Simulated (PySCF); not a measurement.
# H₆OSSi₂: core binding energies at several levels of theory, part 2 of 4

PySCF 2.14.0. Atoms count from 0.

## Step 4: X-ray photoelectron lines: PBE0, X2C

What the job is given:

```
{"job": {"kind": "xps", "xc": "PBE0"}, "charge": 0, "multiplicity": 1}
O      2.752831    -0.587068    -0.060898
Si     1.101118    -0.712372    -0.059280
S      0.311739     1.145295     0.698934
Si    -1.791852     0.732017     0.546675
H      3.135999     0.259760     0.183574
H      0.587551    -0.947282    -1.439511
H      0.678553    -1.843061     0.814612
H     -2.178513     0.444245    -0.866611
H     -2.482651     1.958928     1.030355
H     -2.169864    -0.437998     1.394047
```

Level: delta-SCF UKS PBE0, pcX-2 on the ionised atom, pcseg-1 elsewhere, spin-free X2C.

Standard output:

```text
ground state, core basis on atom 0 (O), 129 functions
  cycle   1  E = -1057.63588964  |g| = 7.36e-01
  cycle   2  E = -1057.46669759  |g| = 1.20e+00
  cycle   3  E = -1057.73575728  |g| = 8.06e-02
  cycle   4  E = -1057.73696092  |g| = 3.80e-02
  cycle   5  E = -1057.73744704  |g| = 5.96e-03
  cycle   6  E = -1057.73745612  |g| = 7.84e-04
  cycle   7  E = -1057.73745854  |g| = 1.62e-04
  E(ground) = -1057.73678150 Eh
hole in O 1s of atom 0
  cycle   1  E = -1037.15093039  |g| = 2.23e+00
  cycle   2  E = -1036.92619113  |g| = 2.02e+00
  cycle   3  E = -1037.92989696  |g| = 2.98e-01
  cycle   4  E = -1037.95360100  |g| = 1.15e-01
  cycle   5  E = -1037.96256636  |g| = 2.55e-02
  cycle   6  E = -1037.96296732  |g| = 4.72e-03
  cycle   7  E = -1037.96298479  |g| = 1.72e-03
  cycle   8  E = -1037.96298664  |g| = 4.86e-04
  E(ion) = -1037.96255433 Eh   <S^2> = 0.7577   hole on atom = 1.000   binding energy = 538.084 eV
ground state, core basis on atom 1 (Si), 140 functions
  cycle   1  E = -1057.77970918  |g| = 2.15e-01
  cycle   2  E = -1057.77928975  |g| = 7.66e-02
  cycle   3  E = -1057.77913773  |g| = 7.94e-02
  cycle   4  E = -1057.78029830  |g| = 7.69e-03
  cycle   5  E = -1057.78030854  |g| = 1.16e-03
  cycle   6  E = -1057.78030748  |g| = 1.09e-04
  E(ground) = -1057.78000750 Eh
hole in Si 1s of atom 1
  cycle   1  E = -988.87760796  |g| = 4.38e+00
  cycle   2  E = -989.09808722  |g| = 2.00e+00
  cycle   3  E = -989.60861642  |g| = 7.59e-01
  cycle   4  E = -989.90849057  |g| = 2.80e-01
  cycle   5  E = -989.95051994  |g| = 7.57e-02
  cycle   6  E = -989.95262044  |g| = 2.81e-02
  cycle   7  E = -989.95295976  |g| = 7.28e-03
  cycle   8  E = -989.95299336  |g| = 1.40e-03
  cycle   9  E = -989.95299441  |g| = 2.81e-04
  E(ion) = -989.95262693 Eh   <S^2> = 0.7519   hole on atom = 1.000   binding energy = 1845.677 eV
hole in Si 2p of atom 1
  cycle   1  E = -1053.49138706  |g| = 1.22e+00
  cycle   2  E = -1053.39609053  |g| = 1.06e+00
  cycle   3  E = -1053.76645233  |g| = 2.91e-01
  cycle   4  E = -1053.81617931  |g| = 7.66e-02
  cycle   5  E = -1053.81878387  |g| = 3.33e-02
  cycle   6  E = -1053.81926638  |g| = 7.95e-03
  cycle   7  E = -1053.81929915  |g| = 1.66e-03
  cycle   8  E = -1053.81930172  |g| = 5.53e-04
  cycle   9  E = -1053.81930203  |g| = 1.73e-04
  E(ion) = -1053.81897570 Eh   <S^2> = 0.7534   hole on atom = 1.002   binding energy = 107.785 eV
  2p3/2 = 107.525 eV   2p1/2 = 108.145 eV
ground state, core basis on atom 2 (S), 140 functions
  cycle   1  E = -1057.84058261  |g| = 2.76e-01
  cycle   2  E = -1057.84063928  |g| = 3.35e-02
  cycle   3  E = -1057.84055686  |g| = 3.59e-02
  cycle   4  E = -1057.84080252  |g| = 7.29e-03
  cycle   5  E = -1057.84081099  |g| = 1.10e-03
  cycle   6  E = -1057.84081173  |g| = 6.92e-05
  E(ground) = -1057.84020283 Eh
hole in S 1s of atom 2
  cycle   1  E = -965.71050799  |g| = 5.13e+00
  cycle   2  E = -966.20765084  |g| = 2.03e+00
  cycle   3  E = -966.69934131  |g| = 6.90e-01
  cycle   4  E = -966.89751420  |g| = 2.53e-01
  cycle   5  E = -966.92310408  |g| = 1.09e-01
  cycle   6  E = -966.92764071  |g| = 1.11e-02
  cycle   7  E = -966.92769324  |g| = 4.69e-03
  cycle   8  E = -966.92770399  |g| = 1.98e-04
  E(ion) = -966.92696868 Eh   <S^2> = 0.7516   hole on atom = 1.000   binding energy = 2473.875 eV
hole in S 2p of atom 2
  cycle   1  E = -1051.19858796  |g| = 1.52e+00
  cycle   2  E = -1051.24140118  |g| = 1.13e+00
  cycle   3  E = -1051.62158673  |g| = 1.87e-01
  cycle   4  E = -1051.63431085  |g| = 1.22e-01
  cycle   5  E = -1051.63953969  |g| = 3.30e-02
  cycle   6  E = -1051.64006788  |g| = 2.42e-03
  cycle   7  E = -1051.64006919  |g| = 8.37e-04
  cycle   8  E = -1051.64007091  |g| = 9.35e-05
  E(ion) = -1051.63929494 Eh   <S^2> = 0.7522   hole on atom = 1.001   binding energy = 168.735 eV
  2p3/2 = 168.413 eV   2p1/2 = 169.634 eV
ground state, core basis on atom 3 (Si), 140 functions
  cycle   1  E = -1057.77145120  |g| = 2.08e-01
  cycle   2  E = -1057.77149504  |g| = 2.90e-02
  cycle   3  E = -1057.77149223  |g| = 2.35e-02
  cycle   4  E = -1057.77163414  |g| = 3.69e-03
  cycle   5  E = -1057.77163800  |g| = 6.30e-04
  cycle   6  E = -1057.77163761  |g| = 1.08e-04
  E(ground) = -1057.77075681 Eh
hole in Si 1s of atom 3
  cycle   1  E = -988.88351351  |g| = 4.38e+00
  cycle   2  E = -989.17042581  |g| = 1.96e+00
  cycle   3  E = -989.67627045  |g| = 6.77e-01
  cycle   4  E = -989.91733000  |g| = 2.70e-01
  cycle   5  E = -989.96381707  |g| = 5.93e-02
  cycle   6  E = -989.96528128  |g| = 2.55e-02
  cycle   7  E = -989.96553240  |g| = 7.14e-03
  cycle   8  E = -989.96556046  |g| = 1.61e-03
  cycle   9  E = -989.96556132  |g| = 2.65e-04
  E(ion) = -989.96471573 Eh   <S^2> = 0.7520   hole on atom = 1.000   binding energy = 1845.096 eV
hole in Si 2p of atom 3
  cycle   1  E = -1053.49426503  |g| = 1.22e+00
  cycle   2  E = -1053.43982331  |g| = 1.01e+00
  cycle   3  E = -1053.78091747  |g| = 2.57e-01
  cycle   4  E = -1053.82304481  |g| = 7.29e-02
  cycle   5  E = -1053.82601374  |g| = 2.59e-02
  cycle   6  E = -1053.82631769  |g| = 7.01e-03
  cycle   7  E = -1053.82633958  |g| = 1.77e-03
  cycle   8  E = -1053.82634168  |g| = 5.95e-04
  cycle   9  E = -1053.82634242  |g| = 1.78e-04
  E(ion) = -1053.82547217 Eh   <S^2> = 0.7537   hole on atom = 1.002   binding energy = 107.357 eV
  2p3/2 = 107.110 eV   2p1/2 = 107.728 eV
```

Wall time 50 s (1 thread of Arm Neoverse N1, shared host); peak memory 0.59 GiB.

Binding energies by hole, beside the orbital energy of the ground state; the difference holds orbital relaxation and, for a density functional, its self-interaction error:

| hole | stands for | environment | ΔSCF (eV; 2p as the shell's mean) | −ε (eV) | ⟨S²⟩ |
| --- | --- | --- | --- | --- | --- |
| O1s on O0 | O0 | oxygen bonded to Si, H | 538.08 | 523.4 | 0.758 |
| Si1s on Si1 | Si1 | silicon bonded to O, S, 2 H | 1845.68 | 1807.9 | 0.752 |
| Si2p on Si1 | Si1 | silicon bonded to O, S, 2 H | 107.73 | 100.7 | 0.753 |
| S1s on S2 | S2 | sulfur bonded to 2 Si | 2473.88 | 2429.7 | 0.752 |
| S2p on S2 | S2 | sulfur bonded to 2 Si | 168.82 | 161.4 | 0.752 |
| Si1s on Si3 | Si3 | silicon bonded to S, 3 H | 1845.10 | 1807.5 | 0.752 |
| Si2p on Si3 | Si3 | silicon bonded to S, 3 H | 107.32 | 100.4 | 0.754 |

With the spin-orbit splitting: Si1 2p3/2 107.52, 2p1/2 108.14 eV; S2 2p3/2 168.41, 2p1/2 169.63 eV; Si3 2p3/2 107.11, 2p1/2 107.73 eV. The table gives each 2p level as the mean over the whole 2p shell (two parts 2p3/2, one part 2p1/2), which differs a little from the single hole in the log.

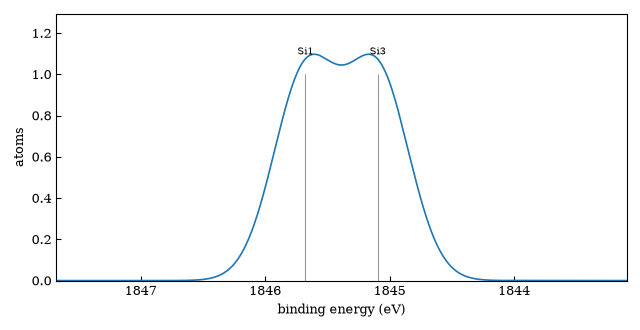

The Si1s photoelectron lines, weighted by the number of atoms. Lines are broadened to a width of 0.60 eV (Gaussian).

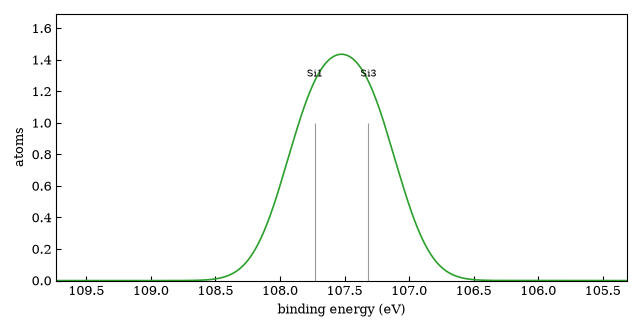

The Si2p photoelectron lines, weighted by the number of atoms. Lines are broadened to a width of 0.60 eV (Gaussian).

## Step 5: X-ray photoelectron lines: PBE, X2C

The job, as its differences from that of step 4:

```diff
@@ -1,2 +1,2 @@
-{"job": {"kind": "xps", "xc": "PBE0"}, "charge": 0, "multiplicity": 1}
+{"job": {"kind": "xps", "xc": "PBE"}, "charge": 0, "multiplicity": 1}
 O      2.752831    -0.587068    -0.060898
```

Level: delta-SCF UKS PBE, pcX-2 on the ionised atom, pcseg-1 elsewhere, spin-free X2C.

Standard output:

```text
ground state, core basis on atom 0 (O), 129 functions
  cycle   1  E = -1057.51180690  |g| = 8.70e-01
  cycle   2  E = -1056.80980074  |g| = 2.02e+00
  cycle   3  E = -1057.64185735  |g| = 1.72e-01
  cycle   4  E = -1057.64668309  |g| = 1.12e-01
  cycle   5  E = -1057.65077332  |g| = 2.47e-02
  cycle   6  E = -1057.65099647  |g| = 5.51e-03
  cycle   7  E = -1057.65100419  |g| = 1.64e-03
  cycle   8  E = -1057.65100337  |g| = 3.61e-04
  E(ground) = -1057.65010783 Eh
hole in O 1s of atom 0
  cycle   1  E = -1037.07237908  |g| = 2.24e+00
  cycle   2  E = -1034.60382345  |g| = 2.79e+00
  cycle   3  E = -1037.57792641  |g| = 7.12e-01
  cycle   4  E = -1037.76998132  |g| = 4.04e-01
  cycle   5  E = -1037.86887694  |g| = 1.60e-01
  cycle   6  E = -1037.88614462  |g| = 3.73e-02
  cycle   7  E = -1037.88710313  |g| = 1.11e-02
  cycle   8  E = -1037.88718395  |g| = 2.36e-03
  cycle   9  E = -1037.88718670  |g| = 9.89e-04
  cycle  10  E = -1037.88718845  |g| = 1.10e-04
  E(ion) = -1037.88661412 Eh   <S^2> = 0.7562   hole on atom = 1.000   binding energy = 537.792 eV
ground state, core basis on atom 1 (Si), 140 functions
  cycle   1  E = -1057.69364177  |g| = 2.72e-01
  cycle   2  E = -1057.69254193  |g| = 1.00e-01
  cycle   3  E = -1057.69050401  |g| = 1.40e-01
  cycle   4  E = -1057.69423825  |g| = 2.01e-02
  cycle   5  E = -1057.69430215  |g| = 4.19e-03
  cycle   6  E = -1057.69430937  |g| = 4.94e-04
  E(ground) = -1057.69393225 Eh
hole in Si 1s of atom 1
  cycle   1  E = -988.82738837  |g| = 4.42e+00
  cycle   2  E = -987.90345418  |g| = 2.68e+00
  cycle   3  E = -988.82417068  |g| = 1.22e+00
  cycle   4  E = -989.73339990  |g| = 5.31e-01
  cycle   5  E = -989.89061946  |g| = 1.98e-01
  cycle   6  E = -989.90825696  |g| = 1.02e-01
  cycle   7  E = -989.91181391  |g| = 3.85e-02
  cycle   8  E = -989.91264353  |g| = 1.11e-02
  cycle   9  E = -989.91271438  |g| = 1.63e-03
  cycle  10  E = -989.91271715  |g| = 4.90e-04
  E(ion) = -989.91225370 Eh   <S^2> = 0.7514   hole on atom = 1.000   binding energy = 1844.433 eV
hole in Si 2p of atom 1
  cycle   1  E = -1053.41648191  |g| = 1.23e+00
  cycle   2  E = -1052.72708811  |g| = 1.55e+00
  cycle   3  E = -1053.58991396  |g| = 4.70e-01
  cycle   4  E = -1053.72875372  |g| = 1.71e-01
  cycle   5  E = -1053.74491383  |g| = 6.91e-02
  cycle   6  E = -1053.74798175  |g| = 1.75e-02
  cycle   7  E = -1053.74810366  |g| = 7.07e-03
  cycle   8  E = -1053.74812849  |g| = 2.40e-03
  cycle   9  E = -1053.74813023  |g| = 3.80e-04
  E(ion) = -1053.74772426 Eh   <S^2> = 0.7521   hole on atom = 1.002   binding energy = 107.382 eV
  2p3/2 = 107.108 eV   2p1/2 = 107.737 eV
ground state, core basis on atom 2 (S), 140 functions
  cycle   1  E = -1057.75512245  |g| = 3.53e-01
  cycle   2  E = -1057.75492686  |g| = 5.91e-02
  cycle   3  E = -1057.75393163  |g| = 8.76e-02
  cycle   4  E = -1057.75549544  |g| = 1.84e-02
  cycle   5  E = -1057.75555425  |g| = 3.97e-03
  cycle   6  E = -1057.75555533  |g| = 5.06e-04
  cycle   7  E = -1057.75555542  |g| = 1.46e-04
  E(ground) = -1057.75475060 Eh
hole in S 1s of atom 2
  cycle   1  E = -965.66626664  |g| = 5.18e+00
  cycle   2  E = -965.60625428  |g| = 2.49e+00
  cycle   3  E = -965.93548310  |g| = 1.31e+00
  cycle   4  E = -966.77642222  |g| = 4.86e-01
  cycle   5  E = -966.84999913  |g| = 3.24e-01
  cycle   6  E = -966.89095177  |g| = 5.09e-02
  cycle   7  E = -966.89196897  |g| = 2.42e-02
  cycle   8  E = -966.89229295  |g| = 9.25e-04
  cycle   9  E = -966.89229471  |g| = 3.73e-04
  E(ion) = -966.89134481 Eh   <S^2> = 0.7512   hole on atom = 1.000   binding energy = 2472.519 eV
hole in S 2p of atom 2
  cycle   1  E = -1051.12577626  |g| = 1.53e+00
  cycle   2  E = -1050.78245915  |g| = 1.49e+00
  cycle   3  E = -1051.48453397  |g| = 3.94e-01
  cycle   4  E = -1051.54335751  |g| = 2.63e-01
  cycle   5  E = -1051.56517206  |g| = 9.56e-02
  cycle   6  E = -1051.57018214  |g| = 7.25e-03
  cycle   7  E = -1051.57020922  |g| = 2.83e-03
  cycle   8  E = -1051.57021332  |g| = 3.04e-04
  E(ion) = -1051.56920581 Eh   <S^2> = 0.7513   hole on atom = 1.001   binding energy = 168.317 eV
  2p3/2 = 168.012 eV   2p1/2 = 169.246 eV
ground state, core basis on atom 3 (Si), 140 functions
  cycle   1  E = -1057.68613801  |g| = 2.67e-01
  cycle   2  E = -1057.68607393  |g| = 4.54e-02
  cycle   3  E = -1057.68581734  |g| = 4.60e-02
  cycle   4  E = -1057.68634567  |g| = 1.04e-02
  cycle   5  E = -1057.68638523  |g| = 1.53e-03
  cycle   6  E = -1057.68638624  |g| = 4.26e-04
  E(ground) = -1057.68524526 Eh
hole in Si 1s of atom 3
  cycle   1  E = -988.83288601  |g| = 4.42e+00
  cycle   2  E = -985.68570738  |g| = 3.21e+00
  cycle   3  E = -977.21257360  |g| = 3.57e+00
  cycle   4  E = -989.72826551  |g| = 6.04e-01
  cycle   5  E = -989.80803986  |g| = 4.47e-01
  cycle   6  E = -989.91315914  |g| = 1.38e-01
  cycle   7  E = -989.92314614  |g| = 5.05e-02
  cycle   8  E = -989.92409830  |g| = 1.72e-02
  cycle   9  E = -989.92429961  |g| = 6.22e-03
  cycle  10  E = -989.92432989  |g| = 1.24e-03
  cycle  11  E = -989.92433081  |g| = 3.23e-04
  E(ion) = -989.92323525 Eh   <S^2> = 0.7515   hole on atom = 1.000   binding energy = 1843.898 eV
hole in Si 2p of atom 3
  cycle   1  E = -1053.41923265  |g| = 1.23e+00
  cycle   2  E = -1050.73289864  |g| = 2.16e+00
  cycle   3  E = -1053.26280855  |g| = 1.01e+00
  cycle   4  E = -1053.73869869  |g| = 1.39e-01
  cycle   5  E = -1053.73915064  |g| = 1.52e-01
  cycle   6  E = -1053.75282284  |g| = 5.38e-02
  cycle   7  E = -1053.75463277  |g| = 1.05e-02
  cycle   8  E = -1053.75469332  |g| = 3.34e-03
  cycle   9  E = -1053.75469918  |g| = 1.10e-03
  cycle  10  E = -1053.75469959  |g| = 2.86e-04
  E(ion) = -1053.75357265 Eh   <S^2> = 0.7522   hole on atom = 1.002   binding energy = 106.986 eV
  2p3/2 = 106.728 eV   2p1/2 = 107.354 eV
```

It took 26 s on 1 thread of Arm Neoverse N1, shared host; peak memory 0.52 GiB.

Binding energies by hole, beside the orbital energy of the ground state; the difference holds orbital relaxation and, for a density functional, its self-interaction error:

| hole | stands for | environment | ΔSCF (eV; 2p as the shell's mean) | −ε (eV) | ⟨S²⟩ |
| --- | --- | --- | --- | --- | --- |
| O1s on O0 | O0 | oxygen bonded to Si, H | 537.79 | 511.0 | 0.756 |
| Si1s on Si1 | Si1 | silicon bonded to O, S, 2 H | 1844.43 | 1784.6 | 0.751 |
| Si2p on Si1 | Si1 | silicon bonded to O, S, 2 H | 107.32 | 95.1 | 0.752 |
| S1s on S2 | S2 | sulfur bonded to 2 Si | 2472.52 | 2402.8 | 0.751 |
| S2p on S2 | S2 | sulfur bonded to 2 Si | 168.42 | 154.7 | 0.751 |
| Si1s on Si3 | Si3 | silicon bonded to S, 3 H | 1843.90 | 1784.3 | 0.752 |
| Si2p on Si3 | Si3 | silicon bonded to S, 3 H | 106.94 | 94.8 | 0.752 |

With the spin-orbit splitting: Si1 2p3/2 107.11, 2p1/2 107.74 eV; S2 2p3/2 168.01, 2p1/2 169.25 eV; Si3 2p3/2 106.73, 2p1/2 107.35 eV. The table gives each 2p level as the mean over the whole 2p shell (two parts 2p3/2, one part 2p1/2), which differs a little from the single hole in the log.

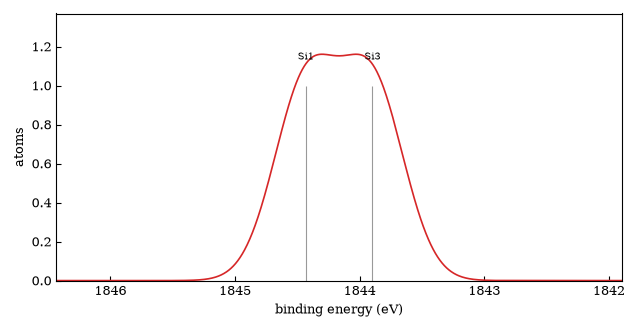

The Si1s photoelectron lines, weighted by the number of atoms. Lines are broadened to a width of 0.60 eV (Gaussian).

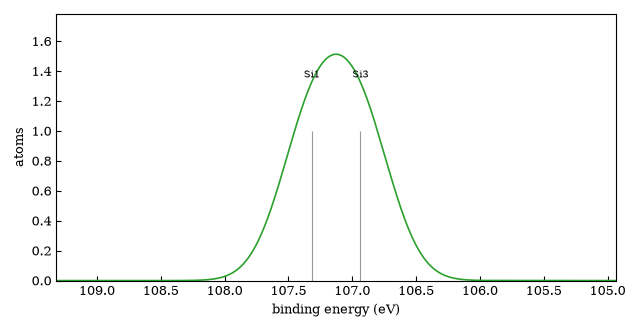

The Si2p photoelectron lines, weighted by the number of atoms. Lines are broadened to a width of 0.60 eV (Gaussian).

[end of part 2 of 4]
